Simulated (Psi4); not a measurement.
## Run report: InHCl$_{2}$, single-point calculation

The run: single-point calculation of InHCl$_{2}$, SMILES [Cl][InH][Cl]. Method and program: RPBE/def2-TZVPD, RKS, dispersion D3(BJ)+ATM (Psi4 1.11).

The geometry comes from this level: PBE0-D4/def2-TZVP.

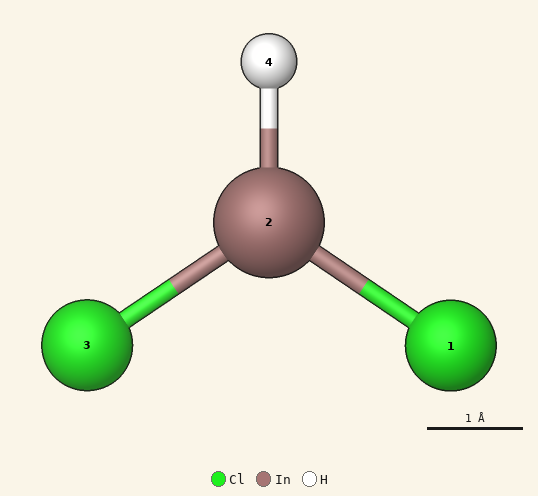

The structure (ball-and-stick view, seen on its broad side; atoms are numbered from 1 in the order of the input). Sticks mark near contacts. Bond lengths as drawn: Cl–In 2.31 Å and H–In 1.69 Å.

Input (cl2hin.py):
```python
import psi4

psi4.set_memory(1600000000)
psi4.set_num_threads(1)
psi4.set_output_file('cl2hin.out', False)

with open('cl2hin.xyz') as f:
    atoms = ''.join(f.readlines()[2:])
molecule = psi4.geometry('0 1\n' + atoms + 'symmetry c1')

psi4.set_options({
    'basis': 'def2-TZVPD',
    'scf_type': 'cd',
})

result = psi4.energy("rpbe-d3bjatm")
print(f'total energy {result:.8f} hartree = {result * 27.211386:.5f} eV')
for k, v in sorted(psi4.core.scalar_variables().items()):
    print(f'{k:45s} {v:18.10f}')
```

File cl2hin.xyz:
```
4
Cl2HIn
Cl    -1.807300     0.708800    -0.992600
In     0.149700     0.132200     0.095600
Cl     0.538000    -2.146000     0.019800
H      1.175200     1.244600     0.856900
```

Run as:
```bash
python cl2hin.py
```

Log:
```
Psi4 1.11 release

   => Loading Basis Set <=

    Name: DEF2-TZVPD
    Role: ORBITAL
    Keyword: BASIS

    !!!  WARNING: ECP capability is in beta. Please check occupations closely.  !!!

   => RPBE-D3(BJ)ATM: Empirical Dispersion <=

        s6 =       1.000000
        s8 =       0.831800
        a1 =       0.182000
        a2 =       4.009400
        s9 =       1.000000

         ---------------------------------------------------------
                                   SCF
                              RKS Reference
                        1 Threads,   1525 MiB Core
         ---------------------------------------------------------

  ==> Geometry <==

    Molecular point group: c1
    Full point group: C1

    Geometry (in Angstrom), charge = 0, multiplicity = 1:

       Center              X                  Y                   Z               Mass
    ------------   -----------------  -----------------  -----------------  -----------------
         CL          -1.667399323455     0.890735489684    -0.873313724587    34.968852682000
         IN           0.289600676545     0.314135489684     0.214886275413   114.903878776000
         CL           0.677900676545    -1.964064510316     0.139086275413    34.968852682000
         H            1.315100676545     1.426535489684     0.976186275413     1.007825032230

  Running in c1 symmetry.

  Rotational constants: A =      0.21689  B =      0.06570  C =      0.05042 [cm^-1]
  Rotational constants: A =   6502.28349  B =   1969.60775  C =   1511.69882 [MHz]
  Nuclear repulsion =  214.953731184277160

  Charge       = 0
  Multiplicity = 1
  Electrons    = 56
  Nalpha       = 28
  Nbeta        = 28

  ==> Algorithm <==

  SCF Algorithm Type is CD.
  DIIS enabled.
  MOM disabled.
  Fractional occupation disabled.
  Guess Type is SAD.
  Energy threshold   = 1.00e-06
  Density threshold  = 1.00e-06
  Integral threshold = 1.00e-12

  ==> Primary Basis <==

  Basis Set: DEF2-TZVPD
    Blend: DEF2-TZVPD
    Number of shells: 55
    Number of basis functions: 157
    Number of Cartesian functions: 179
    Spherical Harmonics?: true
    Max angular momentum: 3

  Core potential: DEF2-TZVPD
    Number of shells: 4
    Number of ECP primitives: 18
    Number of ECP core electrons: 28
    Max angular momentum: 3

  ==> DFT Potential <==

   => LibXC <=

    Version 7.1.2

   => Composite Functional: RPBE-D3BJATM <=

    RPBE GGA Exchange-Correlation Functional

    Deriv               =              1
    GGA                 =           TRUE
    Meta                =          FALSE

    Exchange Hybrid     =          FALSE
    MP2 Hybrid          =          FALSE

   => Exchange Functionals <=

    1.0000    XC_GGA_X_RPBE

   => Correlation Functionals <=

    1.0000     XC_GGA_C_PBE

   => LibXC Density Thresholds  <==

    XC_GGA_C_PBE:  1.00E-12
    XC_GGA_X_RPBE:  1.00E-15

   => Molecular Quadrature <=

    Radial Scheme          =       TREUTLER
    Pruning Scheme         =           NONE
    Nuclear Scheme         =       TREUTLER

    Blocking Scheme        =         OCTREE
    BS radius alpha        =              1
    Pruning alpha          =              1
    Radial Points          =             75
    Spherical Points       =            302
    Total Points           =          88178
    Total Blocks           =            744
    Max Points             =            256
    Max Functions          =            148
    Weights Tolerance      =       1.00E-15

  ==> Integral Setup <==
```

Standard output:
```
Traceback (most recent call last):
  [frames left out]
RuntimeError:
Fatal Error: Not enough memory for CD.
```

Outcome:

| quantity | value |
| --- | --- |
| outcome | refused by the program |
| hardware | 1 thread of Intel Xeon @ 2.90GHz (Ice Lake), 16 GiB of memory available, shared host |

The program refused the input: “Fatal Error: Not enough memory for CD.”

Time and hardware: the Psi4 run behind this (4 atoms in its input) lasted 17 s of wall time on one thread of Intel Xeon Platinum 8375C (Ice Lake). The machine was shared, so the time is rough.
